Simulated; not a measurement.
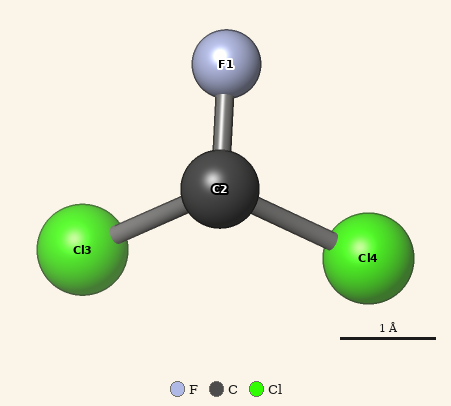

Fig. 1: The input geometry of run 1 (ball-and-stick view, seen at a tilt; atoms are numbered from 1 in the order of the input). Bond lengths as drawn: C–Cl 1.95 Å and C–F 1.37 Å.

# Two runs on CCl2F

System: CCl2F, charge −1.
Method of run 1: RKS PBE0-D4/def2-TZVPPD.

The geometry comes from this level: PBE0-D4/def2-TZVPD. Text and figures count atoms from 1; the logs count them from 0 in places.

## Input, run 1
```yaml
crystal:
  periodic: [false, false, false]
  atoms:
    - {symbol: F, position_ang: [1.044912, 0.099306, 0.847695]}
    - {symbol: C, position_ang: [0.438250, -0.252146, -0.324559]}
    - {symbol: Cl, position_ang: [-1.086356, -1.273367, 0.321537]}
    - {symbol: Cl, position_ang: [-0.396806, 1.426216, -0.844673]}
basis:
  gaussian: {orbitals: "def2-TZVPPD.json"}
total_charge: -1
hamiltonian: {xc: pbe0, dispersion: d4}
output: {orbitals: {seedname: orbitals}}
```

Command:
```bash
dft run in.yaml --threads 2 --pin off --events-out ev --progress --plain --max-ram 4352MiB
```

Hardware: 2 threads of AMD EPYC, 23 GiB of memory available, shared host.

## Output (run 1)
```
Functional definition: PBE0
  parameter a = 0.25
  parameter kappa = 0.804
  parameter beta = 0.06672455060314922
  exchange = (1 - a)*pbe_x(kappa = kappa, mu = beta*pi^2/3) + a*exact_x
  correlation = pbe_c(beta = beta)
1039 factors; their error is unknown
mean field evaluation 1: about -28788.0034 eV, gradient 2.6e1 eV
mean field evaluation 2: about -28786.1478 eV, gradient 4.1e1 eV
mean field evaluation 4: about -28789.4160 eV, gradient 2.7e0 eV
mean field evaluation 8: about -28789.5135 eV, gradient 2.3e-1 eV
mean field -28789.51352213 eV, -1057.9951077052 hartree, gradient 7.2e-5 eV, S^2 0.000000; 0 other end points of the search recorded, 0 dependent functions left out
reference -28789.51355985 eV, -1057.9951090915 hartree; 25, 25 occupied and 154, 154 virtual orbitals, 1039 factors
Total energy: -28789.60187582 eV, -1057.9983546433 hartree
```

The input of run 2 differs as follows (lines with − go, lines with + come):
```diff
-    - {symbol: F, position_ang: [1.044912, 0.099306, 0.847695]}
-    - {symbol: C, position_ang: [0.438250, -0.252146, -0.324559]}
-    - {symbol: Cl, position_ang: [-1.086356, -1.273367, 0.321537]}
-    - {symbol: Cl, position_ang: [-0.396806, 1.426216, -0.844673]}
+    - {symbol: F, position_ang: [1.313135, -0.537341, -0.298246]}
+    - {symbol: C, position_ang: [0.389938, 0.058515, 0.513168]}
+    - {symbol: Cl, position_ang: [-1.108309, -1.173252, 0.362316]}
+    - {symbol: Cl, position_ang: [-0.200028, 1.542161, -0.598315]}
```

What does this change do to the results?

The energy is the same within 0.01 kcal/mol.

## Output (run 2)
```
Functional definition: PBE0
  parameter a = 0.25
  parameter kappa = 0.804
  parameter beta = 0.06672455060314922
  exchange = (1 - a)*pbe_x(kappa = kappa, mu = beta*pi^2/3) + a*exact_x
  correlation = pbe_c(beta = beta)
1039 factors; their error is unknown
mean field evaluation 1: about -28788.0034 eV, gradient 2.6e1 eV
mean field evaluation 2: about -28786.1466 eV, gradient 4.1e1 eV
mean field evaluation 4: about -28789.4157 eV, gradient 2.7e0 eV
mean field evaluation 8: about -28789.5135 eV, gradient 2.3e-1 eV
mean field -28789.51352021 eV, -1057.9951076347 hartree, gradient 7.1e-5 eV, S^2 0.000000; 0 other end points of the search recorded, 0 dependent functions left out
reference -28789.51355794 eV, -1057.9951090210 hartree; 25, 25 occupied and 154, 154 virtual orbitals, 1039 factors
Total energy: -28789.60187566 eV, -1057.9983546376 hartree
```

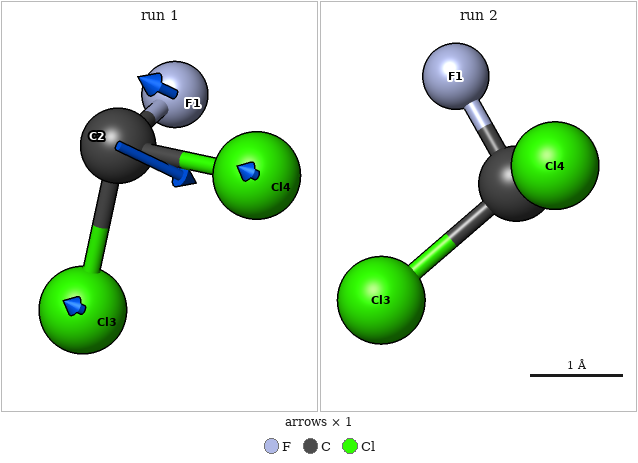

Fig. 2: The two input geometries at one scale (ball-and-stick view, seen at a tilt). The blue arrows on the first give the shifts of the atoms after the best rigid fit, at true length. C2 moves most after the best rigid fit: 1.11 Å. By element the largest moves are C 1.11 Å, F 0.53 Å, Cl 0.29 Å.

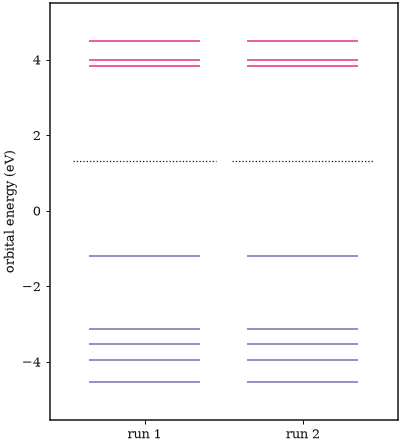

Fig. 3: The five highest filled and three lowest empty orbital energies of the two runs; the dotted lines part filled from empty levels. The HOMO–LUMO gap is 5.02 eV in run 1 and 5.02 eV in run 2.

## The two runs side by side

```tsv
quantity	run 1	run 2
outcome	converged	converged
total energy (hartree)	−1057.998355	−1057.998355
HOMO (eV)	−1.19	−1.19
LUMO (eV)	3.82	3.82
basis functions	179	179
wall time (shared host)	2.2 s	2.2 s
```
